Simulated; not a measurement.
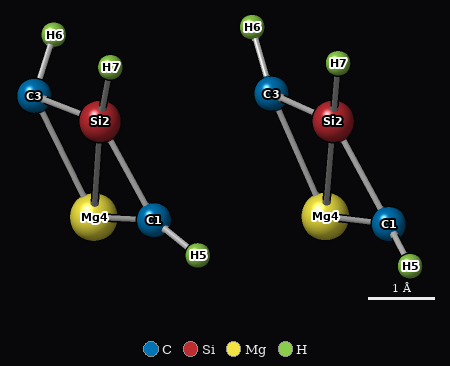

Two geometries of C2H3MgSi (charge −1), drawn at one scale. One is the start of a relaxation, the other its converged end. A ball-and-stick model, seen from a free direction.

All numbers below come from RKS PBE-D4/def2-SVPD. Settings: force threshold 0.03 eV/Å; at most 250 steps.

### Which one is relaxed?

The right one is the relaxed one. The energy falls by 11.4 kcal/mol in 8 accepted moves (9 points after the start). The largest force component goes from 3.4 to 0.0094 eV/Å. The line search rejected the trial step at point 5 of the run, counted from 0. H6 moves most after the best rigid fit: 0.44 Å. By element the largest moves are H 0.44 Å, Si 0.20 Å, C 0.20 Å, Mg 0.10 Å. Some distances before and after: Si2–Mg4 2.624 → 2.509 Å, Si2–H7 1.420 → 1.530 Å, Si2–C3 1.901 → 1.793 Å, C1–Mg4 2.067 → 2.131 Å. Among the angles between lasting bonds that change: Mg4–C3–H6 119.4° → 147.0°, Si2–C3–H6 113.6° → 126.1°, Si2–C1–Mg4 86.4° → 79.0°.

Timing: the run behind this (7 atoms in its input) took 25 s (wall time) on 2 threads of Intel Xeon Platinum 8259CL. Command: `dft run in.yaml --threads 2 --pin off --events-out ev --progress --plain --max-ram 4352MiB`. The host was shared, and the program was a development build.
